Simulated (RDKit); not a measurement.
C₃H₆Si: property calculation

C₃H₆Si, computed with EHT (RDKit 2026.09.1).

The geometry comes from this level: GFN2-xTB.

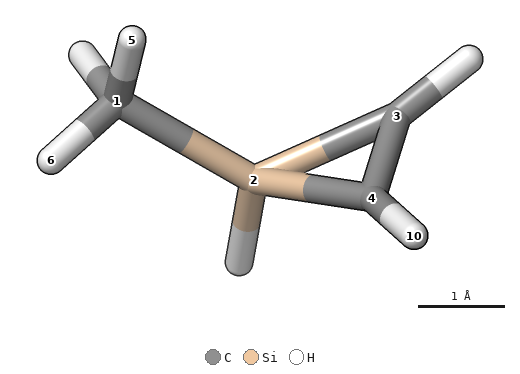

The structure as given in the input (stick view, seen at a tilt; atoms are numbered from 1 in the order of the input).

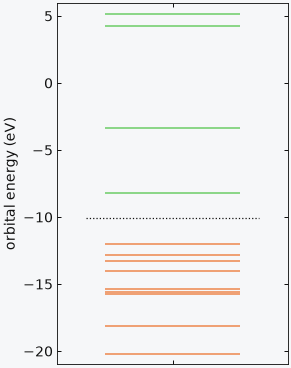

Orbital energies near the frontier; the dotted line parts filled from empty levels, and levels within 0.02 eV of each other stand side by side. Highest filled −11.98 eV, lowest empty −8.23 eV, 3.75 eV apart.

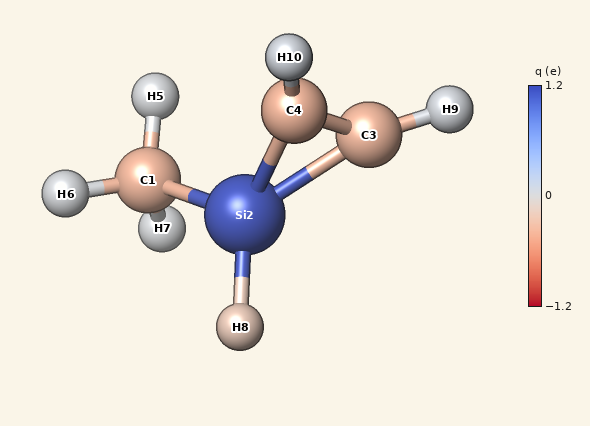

Mulliken charges, as the colour of each atom (ball-and-stick view, seen at a tilt; atoms are numbered from 1 in the order of the input). By element: C −0.42 to −0.38, Si +1.15 and H −0.21 to +0.06 e.

The input and output of the run follow.

### Input (job.py)
```python
import json
import numpy as np
from rdkit import Chem
from rdkit.Chem import AllChem
from rdkit.Chem import rdDetermineBonds
from rdkit.Chem import rdEHTTools

molecule = Chem.MolFromXYZFile("mol.xyz")
symbols = [a.GetSymbol() for a in molecule.GetAtoms()]
start = molecule.GetConformer().GetPositions().copy()

ok, res = rdEHTTools.RunMol(molecule, keepOverlapAndHamiltonianMatrices=True)
if not ok:
    raise RuntimeError("the extended Hueckel run failed")
eps = np.array(res.GetOrbitalEnergies())
nel = res.numElectrons
homo = (nel + 1) // 2 - 1
print(f"{res.numOrbitals} orbitals, {nel} valence electrons, sum of one-electron energies {res.totalEnergy:.4f} eV")
for i in range(max(0, homo - 5), min(len(eps), homo + 4)):
    print(f"{i + 1:4d} {eps[i]:10.4f} eV", "(HOMO)" if i == homo else "(LUMO)" if i == homo + 1 else "")
q = np.array(res.GetAtomicCharges())
print("Mulliken charges:", " ".join(f"{a}{i + 1}={c:+.3f}" for i, (a, c) in enumerate(zip(symbols, q))))
op = res.GetReducedOverlapPopulationMatrix()
pairs = [(k, i, op[i * (i + 1) // 2 + k]) for i in range(len(symbols)) for k in range(i) if abs(op[i * (i + 1) // 2 + k]) > 0.1]
print("reduced overlap populations above 0.1")
for k, i, p in pairs:
    print(f"  {symbols[k]}{k + 1}-{symbols[i]}{i + 1} {p:7.3f}")
json.dump(dict(symbols=symbols, start=start.tolist(), energy=res.totalEnergy * 23.060548, homo=eps[homo], lumo=eps[homo + 1] if homo + 1 < len(eps) else None, orbital_energies=eps.round(4).tolist(), charges_mulliken=q.tolist(), bond_orders=[[k + 1, i + 1, round(p, 4)] for k, i, p in pairs], nel=nel), open("results.json", "w"))
```

### File mol.xyz
```
10

C     -1.326740     0.299040    -0.927600
Si    -0.280550    -0.272110     0.540900
C      1.510320    -0.744260     0.322080
C      1.397670     0.469890     0.874070
H     -0.699940     0.692300    -1.722470
H     -2.023830     1.080790    -0.636880
H     -1.911380    -0.519630    -1.339280
H     -1.071870    -0.841120     1.625850
H      2.324770    -1.387590     0.037860
H      2.081540     1.222680     1.225460
```

Command:
```bash
python job.py
```

### The program's output
```
22 orbitals, 22 valence electrons, sum of one-electron energies -378.9856 eV
   6   -15.5590 eV
   7   -15.3627 eV
   8   -14.0496 eV
   9   -13.2981 eV
  10   -12.7934 eV
  11   -11.9831 eV (HOMO)
  12    -8.2274 eV (LUMO)
  13    -3.3661 eV
  14     4.2686 eV
Mulliken charges: C1=-0.420 Si2=+1.153 C3=-0.379 C4=-0.379 H5=+0.041 H6=+0.040 H7=+0.040 H8=-0.206 H9=+0.055 H10=+0.056
reduced overlap populations above 0.1
  C1-Si2   0.684
  Si2-C3   0.556
  Si2-C4   0.556
  C3-C4   1.245
  C1-H5   0.787
  C1-H6   0.787
  C1-H7   0.787
  Si2-H8   0.748
  C3-H9   0.785
  C4-H10   0.785
```

### Key numbers

```csv
quantity,value
outcome,converged
total energy,−13.927464 hartree
HOMO,−11.98 eV
LUMO,−8.23 eV
hardware,"1 thread of Intel Xeon (Sapphire Rapids), 64 GiB of memory available, shared host"
peak memory,0.073 GiB
```

Cost: the RDKit run behind this (10 atoms in its input) took 0.2 s (wall time) on one thread of Intel Xeon Platinum 8488C (Sapphire Rapids). The machine was shared with other jobs, which can slow a run.
